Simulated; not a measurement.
Molecular dynamics, with input and output: CH5AlN2 (part 2 of 2)

The same run, continued: CH5AlN2; RKS r2SCAN-d3bjatm/def2-SVP. The geometry comes from this level: PBE0-D4/def2-TZVP.

Geometry of the input (Å):
```
C  -0.0610  2.0074  -0.7909
N  0.2284  0.8912  -0.3307
Al 0.6779  -0.6701  0.3239
N  -0.5823  -1.8612  0.6592
H  -0.2871  2.8762  -0.1501
H  -0.1132  2.2106  -1.8738
H  2.1950  -0.9900  0.6026
H  -1.5690  -1.7334  0.5085
H  -0.4001  -2.7772  1.0342
```

```
Total energy: -10687.71223457 eV, -392.7661802289 hartree
Atom 0 at    -0.190461     1.991737    -0.298951 Å, force     0.193130    -0.876172    -0.755590 eV/Å
Atom 1 at     0.180147     0.806246    -0.128365 Å, force    -0.284377     0.714013    -0.057674 eV/Å
Atom 2 at     0.784633    -0.754692     0.336799 Å, force     0.999499    -0.066134    -0.157068 eV/Å
Atom 3 at    -0.337191    -2.091432     0.531994 Å, force     0.468534     0.531759     0.028095 eV/Å
Atom 4 at    -0.236342     2.690613     0.547337 Å, force    -0.219405     0.598562     0.073214 eV/Å
Atom 5 at    -0.461484     2.338826    -1.338518 Å, force     0.017788     0.311747     0.598304 eV/Å
Atom 6 at     2.408933    -0.887766     0.396134 Å, force    -0.643706    -0.113771     0.097561 eV/Å
Atom 7 at    -1.291081    -2.194659     0.259192 Å, force    -0.734924     0.001538    -0.143574 eV/Å
Atom 8 at     0.044409    -2.962731     0.818676 Å, force     0.203460    -1.101542     0.316731 eV/Å
Dipole moment:    -0.284178    -0.002644     0.030404 e Å
```

Trajectory as extended XYZ (Å, eV, eV/Å), 11 of the 51 frames kept, from step=0 to step=50
```
9
Properties=species:S:1:pos:R:3:forces:R:3 step=0 time_fs=0.0 energy=-10687.83619 temperature=266.7
C    -0.0610    2.0074   -0.7909   -0.0496   0.1919  -0.0797
N     0.2284    0.8912   -0.3307    0.1058  -0.3921   0.1623
Al    0.6779   -0.6701    0.3239    0.1721  -0.1330   0.0687
N    -0.5823   -1.8612    0.6592    0.2294   0.2010  -0.0547
H    -0.2871    2.8762   -0.1501   -0.0948   0.3676   0.1989
H    -0.1132    2.2106   -1.8738   -0.0336   0.1337  -0.4054
H     2.1950   -0.9900    0.6026    0.0487  -0.0080   0.0081
H    -1.5690   -1.7334    0.5085   -0.3959   0.0029  -0.0415
H    -0.4001   -2.7772    1.0342    0.0178  -0.3639   0.1434
9
Properties=species:S:1:pos:R:3:forces:R:3 step=5 time_fs=10.0 energy=-10687.59821 temperature=171.5
C    -0.0693    2.0433   -0.7561   -0.0971  -2.0477   1.5802
N     0.2080    0.8862   -0.3371    0.0309   0.6739  -0.1384
Al    0.6863   -0.6629    0.3480    0.4232  -0.0115  -0.3353
N    -0.5541   -1.8849    0.6610   -2.6251   1.1421  -0.8436
H    -0.4199    2.8303   -0.1064   -0.1469   0.9550   0.7801
H    -0.1029    2.2727   -1.7836    0.1423   0.5339  -2.1587
H     2.2505   -0.9526    0.4326   -0.1954   0.0060   0.1769
H    -1.5768   -1.7250    0.3503    2.1750  -0.2303   0.7581
H    -0.4257   -2.8700    0.6999    0.2931  -1.0213   0.1807
9
Properties=species:S:1:pos:R:3:forces:R:3 step=10 time_fs=20.0 energy=-10687.52604 temperature=135.5
C    -0.1130    2.0604   -0.7065    0.7297  -1.3689   1.0258
N     0.2107    0.8972   -0.3623   -0.0037  -0.2478   0.3823
Al    0.7193   -0.6638    0.3560   -0.5235   0.3285  -0.6115
N    -0.5444   -1.9075    0.6414   -1.8373   0.4463  -0.9131
H    -0.4345    2.8484   -0.0469   -0.5741   0.7070   1.1100
H     0.0254    2.4178   -1.6909    0.0695   0.4668  -2.1454
H     2.2649   -0.9443    0.4146    0.0647  -0.0354   0.2138
H    -1.5663   -1.6755    0.3414    2.4080  -0.7626   0.7593
H    -0.3378   -2.9025    0.4789   -0.3335   0.4660   0.1788
9
Properties=species:S:1:pos:R:3:forces:R:3 step=15 time_fs=30.0 energy=-10687.67719 temperature=249.4
C    -0.1409    2.0538   -0.6511    0.5760  -2.0972   1.6031
N     0.2350    0.8747   -0.3764   -0.1713   0.6035  -0.0791
Al    0.7338   -0.6792    0.3333    0.2303   0.0984  -0.3186
N    -0.5115   -1.9304    0.6204   -0.1089  -0.9497  -0.4796
H    -0.5647    2.7033    0.1182   -0.3302   0.5695   0.3233
H    -0.0123    2.4714   -1.6203    0.0358   0.7091  -1.5924
H     2.3219   -0.9289    0.5017   -0.5164   0.0250   0.0662
H    -1.5112   -1.7420    0.4724    0.4592  -0.0924   0.0937
H    -0.3409   -2.9435    0.4245   -0.1745   1.1337   0.3836
9
Properties=species:S:1:pos:R:3:forces:R:3 step=20 time_fs=40.0 energy=-10687.61453 temperature=244.0
C    -0.1510    2.0061   -0.5605   -1.3189   0.3524   0.6532
N     0.2535    0.8471   -0.3740    0.2557   0.3635  -0.2632
Al    0.7372   -0.6734    0.2980   -0.2566  -1.0361   0.1995
N    -0.4809   -1.9413    0.5746    3.1381  -0.9604  -0.0865
H    -0.7542    2.5646    0.2015    0.3183   0.0825   0.1596
H    -0.1334    2.5499   -1.5059    0.4251   0.1851  -0.8233
H     2.2219   -0.9632    0.5650    0.6435  -0.0667   0.1182
H    -1.4220   -1.7758    0.5691   -3.3128   0.5942  -0.0651
H    -0.3300   -2.9553    0.5571    0.1076   0.4854   0.1076
9
Properties=species:S:1:pos:R:3:forces:R:3 step=25 time_fs=50.0 energy=-10687.68746 temperature=203.0
C    -0.2138    2.0030   -0.4807    0.2887   0.1418   0.2791
N     0.2710    0.8544   -0.3806   -0.2356   0.0331   0.4273
Al    0.7456   -0.7036    0.2843    0.7128   0.0108   0.0903
N    -0.4613   -1.9465    0.5277    1.1477   0.8905  -0.2749
H    -0.6861    2.5949    0.3721    0.2247  -0.3728  -0.5753
H    -0.1129    2.5133   -1.4515   -0.3558   0.5668  -0.2037
H     2.2719   -1.0381    0.5883   -0.1269   0.1068  -0.0931
H    -1.4235   -1.8009    0.5926   -2.0497   0.2959   0.0175
H    -0.2547   -2.8893    0.7020    0.3939  -1.6728   0.3327
9
Properties=species:S:1:pos:R:3:forces:R:3 step=30 time_fs=60.0 energy=-10687.70967 temperature=196.5
C    -0.2344    2.0156   -0.4396   -0.4538   1.4822   0.9203
N     0.2527    0.8727   -0.3708    0.3575  -1.0116   0.0855
Al    0.7813   -0.7309    0.2949   -0.1673   0.8650  -0.3323
N    -0.4344   -1.9896    0.4989   -0.4071   1.1919  -0.3320
H    -0.6152    2.6032    0.4872    0.2908  -0.5978  -0.7800
H    -0.3319    2.6650   -1.3646    0.1425  -0.6631   0.1463
H     2.2774   -1.0881    0.6249    0.1072   0.1328  -0.0767
H    -1.4335   -1.8369    0.5269   -0.2046   0.0096  -0.1181
H    -0.2318   -2.8899    0.8439    0.3348  -1.4090   0.4869
9
Properties=species:S:1:pos:R:3:forces:R:3 step=35 time_fs=70.0 energy=-10687.66061 temperature=191.8
C    -0.2320    2.0431   -0.3792   -0.2825  -0.7047   0.7806
N     0.2531    0.8686   -0.3521   -0.2351   0.6120   0.1045
Al    0.8096   -0.7353    0.2978   -0.9082   0.3149  -0.2747
N    -0.4039   -2.0515    0.4750   -0.4315  -0.1047   0.3574
H    -0.5401    2.5921    0.6087    0.4202  -0.3911  -1.3349
H    -0.4945    2.5986   -1.3480    0.3868  -0.4212   0.8138
H     2.2955   -1.0665    0.6017    0.3910   0.0622   0.0106
H    -1.4202   -1.8729    0.3792    0.8047  -0.2996   0.0706
H    -0.2472   -2.9654    0.9458   -0.1454   0.9322  -0.5279
9
Properties=species:S:1:pos:R:3:forces:R:3 step=40 time_fs=80.0 energy=-10687.66977 temperature=172.9
C    -0.2110    2.0004   -0.3096   -0.1541   1.1515  -0.5710
N     0.2504    0.8451   -0.2863   -0.0142  -0.6206   0.7013
Al    0.7965   -0.7364    0.2933    0.7900  -0.2856   0.3089
N    -0.3616   -2.0652    0.4914   -0.6009  -1.0949   0.4541
H    -0.3740    2.7018    0.6114    0.1137  -0.8668  -1.0847
H    -0.4499    2.4303   -1.3401   -0.0751   0.2951   0.9336
H     2.3636   -1.0073    0.6094   -0.4890   0.1412  -0.1619
H    -1.3526   -1.9592    0.2468    0.3521  -0.0544   0.0953
H    -0.2510   -2.9990    0.9585    0.0775   1.3346  -0.6757
9
Properties=species:S:1:pos:R:3:forces:R:3 step=45 time_fs=90.0 energy=-10687.66481 temperature=185.2
C    -0.1837    1.9733   -0.3209   -0.4818   1.9918   0.6388
N     0.2300    0.8125   -0.1860   -0.5012   0.6826  -0.7323
Al    0.7799   -0.7413    0.3132    0.5961  -0.1408  -0.0296
N    -0.3304   -2.0548    0.5136   -0.8269  -1.4946   0.2742
H    -0.2940    2.6828    0.5748    0.0487  -0.4951  -0.5042
H    -0.4996    2.5433   -1.2650    0.3804  -0.9648   0.2856
H     2.2915   -0.9377    0.4662    0.7326  -0.1488   0.1613
H    -1.3079   -2.0927    0.2080    0.4114  -0.0583   0.2515
H    -0.0354   -2.9653    0.9036   -0.3594   0.6281  -0.3452
9
Properties=species:S:1:pos:R:3:forces:R:3 step=50 time_fs=100.0 energy=-10687.71222 temperature=195.8
C    -0.1905    1.9917   -0.2990    0.1931  -0.8762  -0.7556
N     0.1801    0.8062   -0.1284   -0.2844   0.7140  -0.0577
Al    0.7846   -0.7547    0.3368    0.9995  -0.0661  -0.1571
N    -0.3372   -2.0914    0.5320    0.4685   0.5318   0.0281
H    -0.2363    2.6906    0.5473   -0.2194   0.5986   0.0732
H    -0.4615    2.3388   -1.3385    0.0178   0.3117   0.5983
H     2.4089   -0.8878    0.3961   -0.6437  -0.1138   0.0976
H    -1.2911   -2.1947    0.2592   -0.7349   0.0015  -0.1436
H     0.0444   -2.9627    0.8187    0.2035  -1.1015   0.3167
```

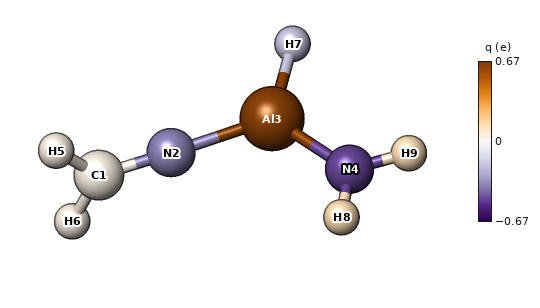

**Figure 1.** Mulliken charges, as the colour of each atom (ball-and-stick view, seen at a tilt; atoms are numbered from 1 in the order of the input). By element: C +0.04, N −0.48 to −0.36, Al +0.64 and H −0.19 to +0.13 e.

Results in brief

| quantity | value |
| --- | --- |
| outcome | finished |
| mean temperature over the second half | 186 K |
| trajectory | 50 steps, 100 fs |
| ensemble | nvt_langevin |
| temperature in the input | 300 K |
| time step | 2 fs |
| potential energy (last step) | −10687.7122 eV |
| mean-field energy (last step) | −10687.6718 eV |
| dispersion energy (last step) | −0.0404 eV |
| SCF solution under orbital rotations (last step) | stable |
| largest force (length of the vector) (last step) | 1.173 eV/Å |
| dipole moment (last step) | 1.37 D |
| hardware | 2 threads of Arm Neoverse V1, 23 GiB of memory available, shared host |
| wall time | 1.9 min (CPU time 3.6 min) |
| peak memory | 0.14 GiB |

Remarks

So short a trajectory is not equilibrated. The logged temperature at the start can lie below the typed one, since it is counted over all degrees of freedom. The mean temperature stays far from the 300 K of the thermostat over the second half: the run isn't equilibrated.
